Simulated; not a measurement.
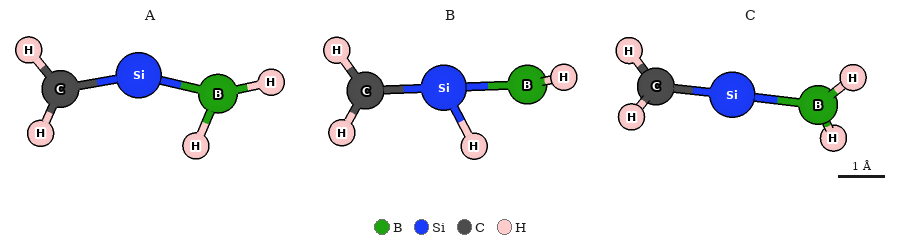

3 geometries from one relaxation of CH4BSi (multiplicity 2), in shuffled order. Style: ball-and-stick. Shown face on.

The run was meant to prepare an end point of a later path (hydrogen shift) calculation, from a guessed geometry; whether the relaxed structure still is that end point isn't judged here.

These are results of UKS PBE0-D4/cc-pVDZ, not measurements. Settings: collinear spin; force threshold 0.02 eV/Å; at most 50 steps.

Put them in the order of the run, from the start to the converged end.

Answer. B, A, C. They are steps 0, 8, 20, at +1.599 eV, +0.574 eV relative to the last. The energy falls by 1.599 eV in 19 accepted moves (20 points after the start). Largest force component: 2.6 eV/Å at the start, 0.0071 eV/Å at the end. The line search rejected the trial step at point 13 of the run, counted from 0. The atom that moves furthest after the best rigid fit is an H atom (1.63 Å). Largest moves by element: H 1.63 Å, B 0.57 Å, Si 0.36 Å, C 0.26 Å. Near-neighbour distances that change, for instance: H–Si 1.440 → 2.695 Å, B–H 1.815 → 1.203 Å, C–Si 1.753 → 1.703 Å, B–Si 1.869 → 1.915 Å. New bonds form: B–H (1.82 → 1.20 Å). Bonds break: H–Si (1.44 → 2.69 Å). Bond angles that change, for instance: Si–B–H 120.6° → 117.8°, H–C–H 114.5° → 117.1°. Cost: 42 s on 2 threads of Arm Neoverse V1 (shared host), peak memory 0.15 GiB.
